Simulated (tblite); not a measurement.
Si₄H₁₀O: geometry relaxation (part 1 of 2)

- system: Si₄H₁₀O, SMILES O[Si]([SiH3])([SiH3])[SiH3]
- method: GFN2-xTB geometry optimisation, gas phase (tblite 0.8.0)

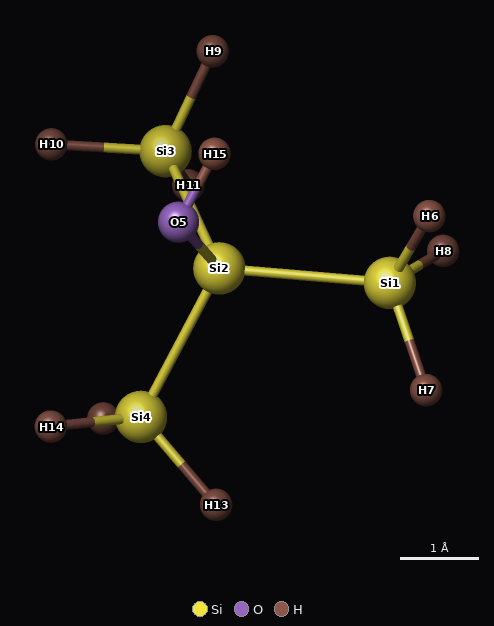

The starting structure (ball-and-stick view, seen at a tilt; atoms are numbered from 1 in the order of the input).

## Key numbers

```csv
quantity,value
outcome,converged
total energy,−437.8308 eV
hardware,"1 CPU thread, shared host"
wall time,1.7 s
peak memory,0.18 GiB
```

## The input
```
{"job": {"kind": "relax", "xc": "GFN2-xTB", "basis": "xTB"}, "charge": 0, "multiplicity": 1}
Si    -1.225127    -1.389774     1.060006
Si    -0.143742    -0.079857    -0.348741
Si    -0.143012     2.075310     0.254787
Si     1.983634    -0.665181    -0.621713
O     -1.010247    -0.143380    -1.849749
H     -2.619099    -1.580301     0.580402
H     -0.653426    -2.770186     1.153420
H     -1.304166    -0.849027     2.420485
H     -1.543712     2.499905     0.379263
H      0.505792     2.819380    -0.849105
H      0.669997     2.299374     1.490235
H      2.903244     0.246921     0.067368
H      2.201507    -2.034800    -0.057753
H      2.267319    -0.594580    -2.061405
H     -1.955224     0.161203    -1.671364
```

The first line tells a small driver script what to run in tblite; the rest is the geometry in Å.

Command:
```bash
OMP_NUM_THREADS=1 python <driver script> task.json out
```

## Output
```
step      E/eV     max force
  0    -437.13325    2.315
  1    -437.38200    0.967
  2    -437.44700    0.494
  3    -437.47085    0.595
  4    -437.60138    0.667
  5    -437.66004    0.674
  6    -437.70759    0.471
  7    -437.72785    0.326
  8    -437.74378    0.326
  9    -437.75907    0.397
 10    -437.77623    0.340
 11    -437.78707    0.201
 12    -437.79074    0.133
 13    -437.79282    0.134
 14    -437.79532    0.128
 15    -437.79801    0.155
 16    -437.80030    0.132
 17    -437.80199    0.120
 18    -437.80363    0.134
 19    -437.80573    0.137
 20    -437.80813    0.144
 21    -437.81030    0.131
 22    -437.81204    0.122
 23    -437.81361    0.119
 24    -437.81520    0.112
 25    -437.81663    0.109
 26    -437.81782    0.098
 27    -437.81894    0.075
 28    -437.82004    0.092
 29    -437.82087    0.074
 30    -437.82140    0.070
 31    -437.82184    0.073
 32    -437.82246    0.071
 33    -437.82325    0.073
 34    -437.82386    0.051
 35    -437.82411    0.035
 36    -437.82424    0.033
 37    -437.82443    0.043
 38    -437.82478    0.065
 39    -437.82534    0.074
 40    -437.82595    0.070
 41    -437.82640    0.053
 42    -437.82669    0.037
 43    -437.82696    0.048
 44    -437.82729    0.049
 45    -437.82765    0.065
 46    -437.82800    0.064
 47    -437.82834    0.056
 48    -437.82863    0.041
 49    -437.82882    0.028
 50    -437.82895    0.041
 51    -437.82910    0.046
 52    -437.82938    0.054
 53    -437.82981    0.076
 54    -437.83024    0.065
 55    -437.83045    0.029
 56    -437.83052    0.016
 57    -437.83056    0.020
 58    -437.83064    0.025
 59    -437.83073    0.029
 60    -437.83079    0.018
 61    -437.83081    0.005
```

## Trajectory as extended XYZ (Å, eV, eV/Å), 32 frames, from step=0 to step=61
```
15
Properties=species:S:1:pos:R:3:forces:R:3 step=0 energy=-437.13325
Si   -1.2251   -1.3898    1.0600   -1.1530  -1.7270   1.0230
Si   -0.1437   -0.0799   -0.3487   -0.9040   0.2810  -2.0480
Si   -0.1430    2.0753    0.2548    0.3120   1.2200   0.2510
Si    1.9836   -0.6652   -0.6217    1.2480  -0.8560  -0.5210
O    -1.0102   -0.1434   -1.8497   -1.1650   0.7030   1.8590
H    -2.6191   -1.5803    0.5804    0.1730  -0.0320   0.2440
H    -0.6534   -2.7702    1.1534   -0.2190   0.4460   0.0630
H    -1.3042   -0.8490    2.4205   -0.0100  -0.0640  -0.0250
H    -1.5437    2.4999    0.3793    0.1210   0.3240   0.1560
H     0.5058    2.8194   -0.8491   -0.1900   0.1390   0.3220
H     0.6700    2.2994    1.4902   -0.4390   0.0540  -0.4140
H     2.9032    0.2469    0.0674    0.0070  -0.0760  -0.0160
H     2.2015   -2.0348   -0.0578    0.1200   0.4370  -0.2810
H     2.2673   -0.5946   -2.0614    0.2830  -0.1740   0.1610
H    -1.9552    0.1612   -1.6714    1.8170  -0.6750  -0.7730
15
Properties=species:S:1:pos:R:3:forces:R:3 step=2 energy=-437.44700
Si   -1.2545   -1.4339    1.0844   -0.1460  -0.1040   0.0660
Si   -0.1686   -0.0757   -0.3977    0.1610  -0.0580   0.4490
Si   -0.1351    2.1084    0.2611   -0.0460   0.1230  -0.0540
Si    2.0149   -0.6887   -0.6373    0.0330  -0.0720  -0.1870
O    -1.0223   -0.1303   -1.8022    0.0590  -0.0380  -0.0880
H    -2.6182   -1.5831    0.5885   -0.2700  -0.1590   0.1480
H    -0.6596   -2.7606    1.1567   -0.0330  -0.1680   0.1280
H    -1.3051   -0.8514    2.4215   -0.0540  -0.0780   0.0850
H    -1.5394    2.5128    0.3852    0.0880   0.3690   0.1570
H     0.5004    2.8273   -0.8397   -0.0380   0.3550   0.0800
H     0.6560    2.3025    1.4783   -0.1860   0.1510  -0.0500
H     2.9038    0.2439    0.0666    0.0130  -0.1070  -0.0490
H     2.2072   -2.0232   -0.0667    0.2160  -0.0150  -0.1250
H     2.2798   -0.6014   -2.0598    0.4140  -0.1870  -0.1930
H    -1.9256    0.1484   -1.6928   -0.2100  -0.0130  -0.3660
15
Properties=species:S:1:pos:R:3:forces:R:3 step=4 energy=-437.60138
Si   -1.3016   -1.4835    1.1132    0.2400   0.5350  -0.2390
Si   -0.1654   -0.0820   -0.3629    0.0540   0.0170   0.4350
Si   -0.1389    2.1526    0.2540   -0.2830  -0.5050  -0.3310
Si    2.0436   -0.7163   -0.6823   -0.4320   0.4710  -0.0190
O    -1.0166   -0.1273   -1.7755   -0.1520  -0.0280  -0.1910
H    -2.6651   -1.6138    0.6213   -0.2770  -0.1880   0.1280
H    -0.6704   -2.7838    1.1821   -0.0140  -0.3400   0.1310
H    -1.3159   -0.8675    2.4379   -0.0970  -0.1270   0.0950
H    -1.5217    2.5884    0.4176   -0.0650   0.3220   0.0940
H     0.4901    2.8970   -0.8193    0.0510   0.3740  -0.1000
H     0.6146    2.3325    1.4640    0.1750   0.2190   0.4260
H     2.9064    0.2222    0.0566    0.0000  -0.1150  -0.1180
H     2.2503   -2.0197   -0.0951    0.2340  -0.3920   0.0000
H     2.3627   -0.6399   -2.0925    0.3190  -0.1550  -0.1960
H    -1.9383    0.1362   -1.7727    0.2460  -0.0880  -0.1170
15
Properties=species:S:1:pos:R:3:forces:R:3 step=6 energy=-437.70759
Si   -1.3380   -1.5112    1.1314    0.2650   0.3240  -0.2160
Si   -0.1659   -0.0875   -0.3164   -0.2250   0.0570  -0.2080
Si   -0.1547    2.1752    0.2328   -0.0570  -0.2560  -0.0060
Si    2.0519   -0.7244   -0.7297   -0.3560   0.1630   0.0630
O    -1.0149   -0.1260   -1.7524    0.0970  -0.1050  -0.0470
H    -2.7252   -1.6556    0.6634    0.0370  -0.1380   0.1730
H    -0.6850   -2.8215    1.2150   -0.1760  -0.0230   0.0700
H    -1.3326   -0.8916    2.4596   -0.1150  -0.1470   0.0440
H    -1.5075    2.6838    0.4554   -0.0770   0.1790  -0.0150
H     0.4810    2.9878   -0.8023   -0.0350   0.1370  -0.0080
H     0.5798    2.3747    1.4693    0.1140   0.1230   0.1940
H     2.9094    0.1944    0.0396    0.0070  -0.0300  -0.1390
H     2.3066   -2.0334   -0.1267    0.0900  -0.1210  -0.1370
H     2.4644   -0.6881   -2.1338    0.0950  -0.0940   0.0950
H    -1.9357    0.1184   -1.8590    0.3340  -0.0690   0.1360
15
Properties=species:S:1:pos:R:3:forces:R:3 step=8 energy=-437.74378
Si   -1.3328   -1.5007    1.1243    0.0150  -0.0460   0.0130
Si   -0.1773   -0.0856   -0.3151   -0.0440   0.0740  -0.1870
Si   -0.1617    2.1692    0.2285    0.0580   0.2290   0.2060
Si    2.0340   -0.7187   -0.7385   -0.0370  -0.1540   0.0160
O    -1.0060   -0.1333   -1.7515    0.2270  -0.1640  -0.1670
H    -2.7374   -1.6744    0.6850    0.1980  -0.0710   0.1630
H    -0.6996   -2.8316    1.2275   -0.1970   0.1550   0.0150
H    -1.3438   -0.9067    2.4674   -0.0790  -0.1130  -0.0180
H    -1.5072    2.7187    0.4639    0.0470   0.0600  -0.0570
H     0.4757    3.0182   -0.7972   -0.1240  -0.0560   0.1300
H     0.5767    2.3924    1.4805   -0.0340   0.0200  -0.0870
H     2.9103    0.1857    0.0267   -0.0300   0.0080  -0.1190
H     2.3259   -2.0427   -0.1440   -0.0310   0.1160  -0.2110
H     2.4958   -0.7061   -2.1378   -0.0310  -0.0540   0.2180
H    -1.9188    0.1107   -1.8736    0.0630  -0.0040   0.0850
15
Properties=species:S:1:pos:R:3:forces:R:3 step=10 energy=-437.77623
Si   -1.3222   -1.4877    1.1162   -0.1560  -0.1590   0.1790
Si   -0.1893   -0.0761   -0.3288    0.2000   0.1040   0.0680
Si   -0.1649    2.1758    0.2399   -0.0030   0.3160   0.1250
Si    2.0113   -0.7206   -0.7406    0.1980  -0.1520  -0.0120
O    -0.9834   -0.1533   -1.7695    0.0410  -0.0990  -0.2760
H    -2.7291   -1.6949    0.7147    0.1140  -0.0140   0.0620
H    -0.7274   -2.8279    1.2378   -0.0610   0.0790  -0.0230
H    -1.3595   -0.9283    2.4718   -0.0200  -0.0250  -0.0110
H    -1.5054    2.7487    0.4642    0.0610   0.0000  -0.0350
H     0.4622    3.0357   -0.7845   -0.0930  -0.0900   0.1220
H     0.5765    2.4080    1.4876   -0.0370  -0.0220  -0.0820
H     2.9080    0.1801    0.0058   -0.0720   0.0250  -0.0660
H     2.3370   -2.0446   -0.1736   -0.0910   0.0640  -0.1210
H     2.5143   -0.7235   -2.1218   -0.0840  -0.0170   0.0990
H    -1.8945    0.1036   -1.8731    0.0050  -0.0110  -0.0280
15
Properties=species:S:1:pos:R:3:forces:R:3 step=12 energy=-437.79074
Si   -1.3267   -1.4901    1.1217   -0.0300   0.0220   0.0610
Si   -0.1876   -0.0669   -0.3310    0.0970   0.0420   0.0140
Si   -0.1684    2.1950    0.2495   -0.0640   0.0460   0.0030
Si    2.0099   -0.7289   -0.7463    0.0920   0.0100   0.0020
O    -0.9689   -0.1676   -1.7869    0.0300  -0.0140  -0.0410
H    -2.7257   -1.7098    0.7362   -0.0510  -0.0060  -0.0160
H    -0.7452   -2.8264    1.2448    0.0400  -0.0560  -0.0230
H    -1.3700   -0.9422    2.4764   -0.0010   0.0350   0.0710
H    -1.5012    2.7727    0.4661   -0.0430   0.0170  -0.0010
H     0.4505    3.0489   -0.7712   -0.0040  -0.0010   0.0070
H     0.5721    2.4188    1.4886    0.0380  -0.0050   0.0530
H     2.9037    0.1765   -0.0093   -0.0320   0.0590  -0.0070
H     2.3432   -2.0451   -0.1968   -0.0710  -0.1120  -0.0060
H     2.5284   -0.7374   -2.1134   -0.0690   0.0020  -0.0620
H    -1.8803    0.0974   -1.8821    0.0690  -0.0390  -0.0560
15
Properties=species:S:1:pos:R:3:forces:R:3 step=14 energy=-437.79532
Si   -1.3325   -1.4924    1.1290    0.0610   0.0580  -0.0330
Si   -0.1801   -0.0623   -0.3293   -0.0330  -0.0190  -0.0410
Si   -0.1735    2.2053    0.2521   -0.0110  -0.0760   0.0190
Si    2.0183   -0.7323   -0.7497   -0.0330   0.0030   0.0090
O    -0.9621   -0.1716   -1.7917    0.0960   0.0030   0.0840
H    -2.7308   -1.7147    0.7412   -0.0390   0.0020  -0.0090
H    -0.7466   -2.8307    1.2457    0.0170  -0.0060  -0.0170
H    -1.3728   -0.9432    2.4836   -0.0050   0.0250   0.0670
H    -1.5029    2.7829    0.4681   -0.0890   0.0340   0.0110
H     0.4471    3.0549   -0.7667    0.0180   0.0360  -0.0280
H     0.5715    2.4219    1.4913    0.0220  -0.0010   0.0380
H     2.9007    0.1795   -0.0132    0.0220   0.0690   0.0180
H     2.3409   -2.0529   -0.2039   -0.0560  -0.0930   0.0000
H     2.5300   -0.7420   -2.1180   -0.0510   0.0060  -0.0790
H    -1.8733    0.0926   -1.8923    0.0830  -0.0400  -0.0370
15
Properties=species:S:1:pos:R:3:forces:R:3 step=16 energy=-437.80030
Si   -1.3325   -1.4879    1.1347    0.0420   0.0200  -0.0390
Si   -0.1723   -0.0567   -0.3316   -0.0740  -0.0630   0.0430
Si   -0.1806    2.2119    0.2587    0.0250  -0.0670   0.0160
Si    2.0246   -0.7357   -0.7500   -0.0700  -0.0290  -0.0030
O    -0.9456   -0.1782   -1.7968    0.0940   0.0160   0.0910
H    -2.7347   -1.7190    0.7460    0.0440   0.0310   0.0130
H    -0.7481   -2.8333    1.2437   -0.0110   0.0830  -0.0120
H    -1.3766   -0.9426    2.4958    0.0020  -0.0080  -0.0170
H    -1.5121    2.7932    0.4688   -0.0350   0.0090   0.0190
H     0.4436    3.0597   -0.7630    0.0000   0.0220   0.0030
H     0.5749    2.4238    1.4978   -0.0380  -0.0060  -0.0270
H     2.8978    0.1898   -0.0175    0.0370   0.0110   0.0100
H     2.3301   -2.0689   -0.2127   -0.0400   0.0120  -0.0140
H     2.5217   -0.7452   -2.1255   -0.0410   0.0070  -0.0380
H    -1.8565    0.0841   -1.9023    0.0640  -0.0370  -0.0450
15
Properties=species:S:1:pos:R:3:forces:R:3 step=18 energy=-437.80363
Si   -1.3282   -1.4811    1.1352   -0.0340  -0.0070   0.0250
Si   -0.1712   -0.0564   -0.3304    0.0080  -0.0250   0.1320
Si   -0.1840    2.2109    0.2642   -0.0160   0.0150  -0.0240
Si    2.0230   -0.7382   -0.7486   -0.0110   0.0080  -0.0170
O    -0.9290   -0.1821   -1.7970    0.0310   0.0120   0.0020
H    -2.7317   -1.7186    0.7492    0.0600   0.0460   0.0120
H    -0.7496   -2.8284    1.2407    0.0080   0.0700  -0.0050
H    -1.3787   -0.9426    2.5014    0.0140  -0.0180  -0.0620
H    -1.5203    2.7974    0.4690    0.0540  -0.0330   0.0170
H     0.4411    3.0611   -0.7604   -0.0260  -0.0150   0.0470
H     0.5762    2.4236    1.5010   -0.0570  -0.0060  -0.0350
H     2.8976    0.1972   -0.0201   -0.0040  -0.0720  -0.0290
H     2.3186   -2.0786   -0.2189   -0.0230   0.0550  -0.0150
H     2.5099   -0.7454   -2.1307   -0.0470   0.0050   0.0150
H    -1.8399    0.0764   -1.9086    0.0420  -0.0340  -0.0630
15
Properties=species:S:1:pos:R:3:forces:R:3 step=20 energy=-437.80813
Si   -1.3263   -1.4741    1.1381   -0.0650  -0.0070   0.0630
Si   -0.1704   -0.0591   -0.3166    0.0800   0.0720   0.0620
Si   -0.1899    2.2100    0.2685   -0.0530   0.0470  -0.0450
Si    2.0198   -0.7412   -0.7497    0.0130   0.0630  -0.0140
O    -0.9035   -0.1851   -1.7929   -0.0170  -0.0050  -0.0490
H    -2.7252   -1.7142    0.7546   -0.0200   0.0400  -0.0160
H    -0.7501   -2.8168    1.2370    0.0540  -0.0270   0.0070
H    -1.3801   -0.9440    2.5043    0.0180   0.0050  -0.0150
H    -1.5265    2.8020    0.4724    0.0860  -0.0570   0.0130
H     0.4361    3.0643   -0.7530   -0.0310  -0.0320   0.0450
H     0.5713    2.4235    1.5019   -0.0390   0.0030   0.0080
H     2.8980    0.1998   -0.0256   -0.0230  -0.1310  -0.0570
H     2.3028   -2.0865   -0.2282    0.0090   0.0520  -0.0040
H     2.4923   -0.7462   -2.1387   -0.0500   0.0050   0.0530
H    -1.8146    0.0624   -1.9259    0.0370  -0.0290  -0.0520
15
Properties=species:S:1:pos:R:3:forces:R:3 step=22 energy=-437.81204
Si   -1.3300   -1.4705    1.1454    0.0040  -0.0020   0.0040
Si   -0.1655   -0.0577   -0.3003    0.0170   0.0870  -0.0840
Si   -0.1980    2.2130    0.2698    0.0020  -0.0090   0.0040
Si    2.0183   -0.7418   -0.7535   -0.0510   0.0280   0.0040
O    -0.8795   -0.1876   -1.7888    0.0120  -0.0190  -0.0110
H    -2.7238   -1.7086    0.7593   -0.0900   0.0250  -0.0330
H    -0.7469   -2.8090    1.2350    0.0560  -0.0630   0.0170
H    -1.3804   -0.9448    2.5081    0.0100   0.0320   0.0700
H    -1.5274    2.8061    0.4781   -0.0010  -0.0290   0.0170
H     0.4295    3.0690   -0.7434   -0.0050   0.0020  -0.0140
H     0.5623    2.4248    1.5026   -0.0200   0.0110   0.0390
H     2.8981    0.1936   -0.0340    0.0400  -0.0900  -0.0240
H     2.2903   -2.0906   -0.2378    0.0300   0.0370   0.0030
H     2.4762   -0.7479   -2.1453   -0.0360   0.0090   0.0250
H    -1.7894    0.0470   -1.9490    0.0300  -0.0180  -0.0170
15
Properties=species:S:1:pos:R:3:forces:R:3 step=24 energy=-437.81520
Si   -1.3325   -1.4682    1.1512    0.0340  -0.0110  -0.0300
Si   -0.1607   -0.0503   -0.2938   -0.0760   0.0010  -0.0820
Si   -0.2034    2.2148    0.2711    0.0590  -0.0110   0.0500
Si    2.0133   -0.7402   -0.7558   -0.0630  -0.0390   0.0090
O    -0.8613   -0.1911   -1.7878    0.0360  -0.0250  -0.0150
H    -2.7284   -1.7018    0.7599   -0.0370   0.0230  -0.0130
H    -0.7403   -2.8072    1.2347    0.0110  -0.0020   0.0160
H    -1.3797   -0.9429    2.5153    0.0030   0.0180   0.0520
H    -1.5278    2.8057    0.4834   -0.0800   0.0000   0.0190
H     0.4243    3.0716   -0.7374    0.0140   0.0310  -0.0490
H     0.5540    2.4263    1.5058   -0.0110   0.0110   0.0410
H     2.9016    0.1816   -0.0418    0.1040  -0.0160   0.0250
H     2.2833   -2.0899   -0.2443    0.0280   0.0140   0.0090
H     2.4608   -0.7480   -2.1477   -0.0200   0.0120  -0.0300
H    -1.7693    0.0346   -1.9666   -0.0020  -0.0050  -0.0040
15
Properties=species:S:1:pos:R:3:forces:R:3 step=26 energy=-437.81782
Si   -1.3316   -1.4646    1.1543   -0.0100  -0.0090   0.0060
Si   -0.1610   -0.0431   -0.2932   -0.0770  -0.0600   0.0120
Si   -0.2053    2.2158    0.2759    0.0160   0.0540   0.0270
Si    2.0042   -0.7399   -0.7557    0.0310  -0.0210   0.0070
O    -0.8427   -0.1966   -1.7910   -0.0070  -0.0160  -0.0610
H    -2.7323   -1.6933    0.7595    0.0440   0.0230   0.0150
H    -0.7338   -2.8045    1.2347   -0.0230   0.0430   0.0130
H    -1.3787   -0.9404    2.5239    0.0050  -0.0150  -0.0310
H    -1.5335    2.8029    0.4882   -0.0490  -0.0100   0.0110
H     0.4202    3.0736   -0.7351    0.0060   0.0230  -0.0250
H     0.5472    2.4277    1.5125    0.0000   0.0120   0.0450
H     2.9112    0.1697   -0.0479    0.0830  -0.0120   0.0200
H     2.2773   -2.0889   -0.2493    0.0220  -0.0220   0.0170
H     2.4423   -0.7463   -2.1502   -0.0180   0.0100  -0.0400
H    -1.7497    0.0229   -1.9805   -0.0230  -0.0010  -0.0170
15
Properties=species:S:1:pos:R:3:forces:R:3 step=28 energy=-437.82004
Si   -1.3315   -1.4620    1.1573   -0.0320   0.0170   0.0220
Si   -0.1668   -0.0411   -0.2924    0.0150  -0.0260   0.0350
Si   -0.2060    2.2204    0.2818   -0.0480   0.0470  -0.0190
Si    1.9990   -0.7409   -0.7550    0.0880   0.0280   0.0070
O    -0.8277   -0.2025   -1.7979   -0.0510   0.0010  -0.0420
H    -2.7327   -1.6844    0.7602    0.0460   0.0090   0.0230
H    -0.7301   -2.7993    1.2359   -0.0270   0.0270   0.0120
H    -1.3775   -0.9393    2.5290    0.0070  -0.0210  -0.0600
H    -1.5420    2.7999    0.4932    0.0160  -0.0240   0.0010
H     0.4171    3.0773   -0.7349   -0.0120   0.0030   0.0210
H     0.5415    2.4299    1.5219    0.0010   0.0150   0.0310
H     2.9257    0.1584   -0.0517    0.0250  -0.0390  -0.0110
H     2.2741   -2.0901   -0.2523    0.0170  -0.0400   0.0150
H     2.4252   -0.7441   -2.1553   -0.0240   0.0060  -0.0040
H    -1.7346    0.0128   -1.9938   -0.0220  -0.0040  -0.0300
```

Hardware: one thread of Arm Neoverse V1. The machine was shared with other jobs.
